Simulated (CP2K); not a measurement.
# Core excitations of 1,3-dithiolane at the C K edge

1,3-dithiolane (C₃H₆S₂) as a free molecule: its C 1s excitations, computed by linear-response time-dependent DFT in CP2K (PBE with 45 % exact exchange, aug-cc-pVDZ basis) at a relaxed geometry; the core level is corrected by the GW2X method. Each line is drawn as a Gaussian of 0.6 eV full width. Dashed lines mark the ionisation thresholds.

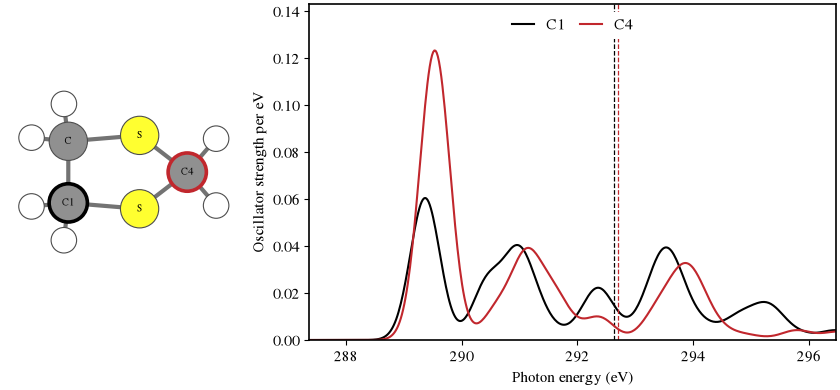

The first maxima lie at 289.4 eV for C1 (bonded to C, S and two H) and 289.5 eV for C4 (bonded to two S and two H). Their ionisation energies agree to within 0.1 eV. C1 stands for two atoms with the same bonds; the curves are for one atom. C 1s lines computed in this way lie anywhere from about right to 2.5 eV too high, depending on the molecule; vibrations are left out. Above the threshold the continuum is cut into single lines by the finite basis, so their positions mean little.

Run time: 38 s on 2 threads of Arm Neoverse V1, shared host (CP2K, core-level spectrum, PBEh(45%), all-electron, C3H6S2, 11 atoms, basis aug-cc-pVDZ).
